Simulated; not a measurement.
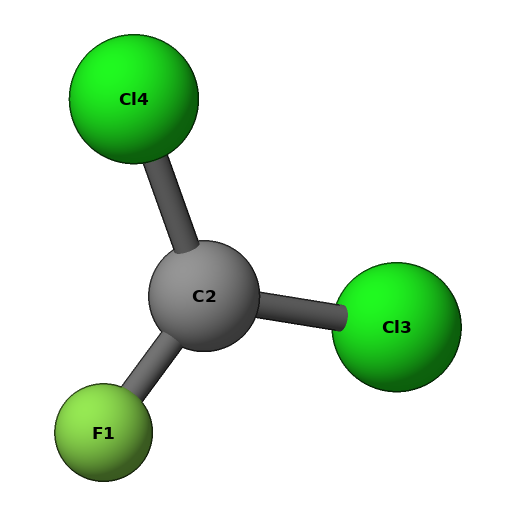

The questions are on Mulliken charges. The species has charge +1 and is a spin singlet. The computed structure is the end point of a PBE-D4/def2-SVP optimisation. No frequency run is at hand to confirm it as a minimum. Method: RKS PBE-D4/def2-SVP.

List the Mulliken charges.

| atom | value (e) |
| --- | --- |
| F1 | 0.09 |
| C2 | 0.29 |
| Cl3 | 0.31 |
| Cl4 | 0.31 |

Mulliken values depend strongly on the basis set and can even reverse the polarity of a bond.

Timing: the run behind this (4 atoms in its input) took 7 s of wall time on 2 threads of Arm Neoverse V1. The host was shared, so the time is rough. The program was a development build.
